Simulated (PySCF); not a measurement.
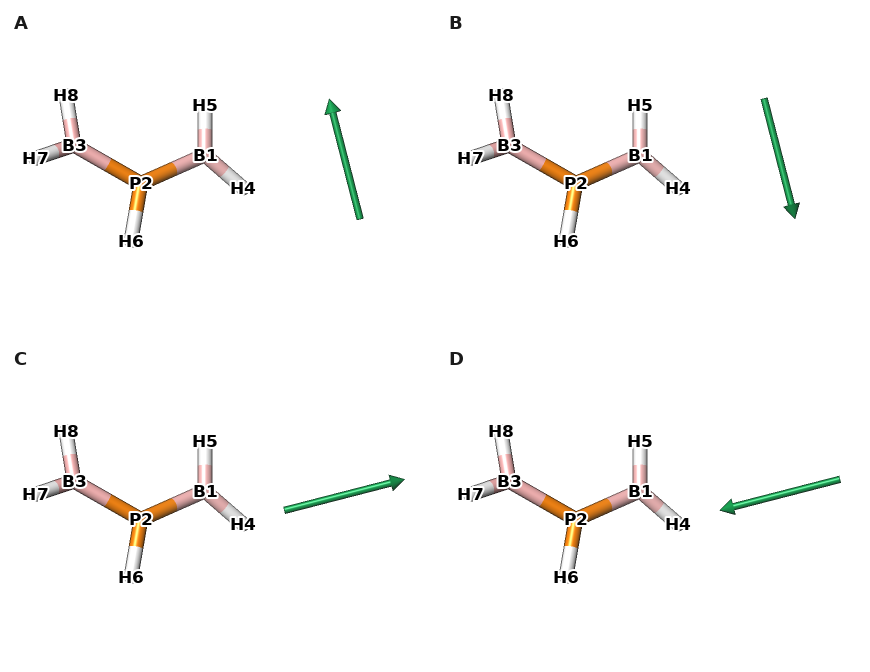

The same molecule four times, each with an arrow. Geometry: a frame of a GFN2-xTB molecular-dynamics simulation, not a minimum. Properties computed with PBE0/def2-SVPD, gas phase (PySCF 2.14.0).

Question: Which arrow points along the dipole moment, from the negative to the positive end?

Answer: B. The dipole moment is 0.95 D; it points from the side of H8 to the side of H6 (the outermost atoms at the two ends).

The TDDFT PBE0/def2-SVPD run behind this (8 atoms in its input) took 9.4 s (wall time) on one thread (processor not recorded).
